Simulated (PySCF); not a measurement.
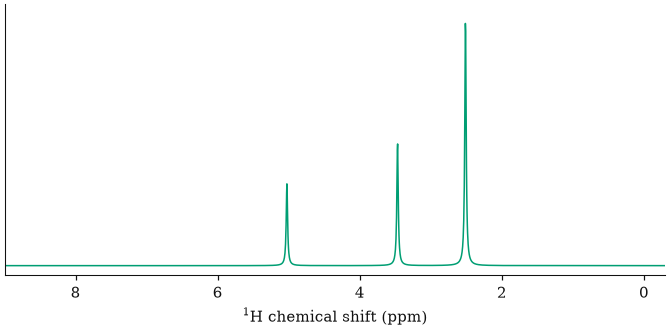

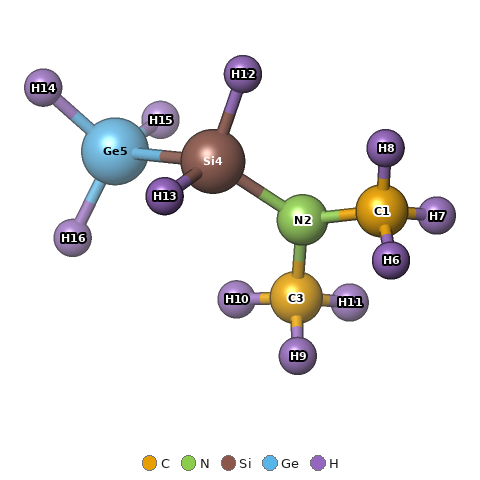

Spectrum and numbered structure of C₂H₁₁GeNSi, SMILES CN(C)[SiH2][GeH3], singlet. GIAO shifts, PBE0/pcSseg-1 (IEF-PCM cyclohexane) in PySCF, at a PBE0-D3(BJ)/def2-SVP geometry (no frequency check), against TMS for ¹H computed at the same level. fully decoupled, line heights follow the number of nuclei, widths are arbitrary (no quadrupolar broadening); values of one conformer, averaged over nuclei that symmetry, rotation about single bonds or inversion at nitrogen exchange, these motions taken as fast; other conformers aren't averaged in.

Which atoms give which ¹H line?

Answer.
```csv
δ (ppm),nuclei,atoms
5.03,2,"H12, H13"
3.47,3,"H14, H15, H16"
2.51,6,"H6, H7, H8, H9, H10, H11"
```

Note: relativity, spin-orbit coupling included, is left out, which matters for Ge nuclei and their neighbours.

The PBE0/pcSseg-1 NMR shielding run behind this (16 atoms in its input) took 23 s of wall time on one thread of Arm Neoverse V1, with a peak memory of 0.97 GiB. The host was shared with other jobs.
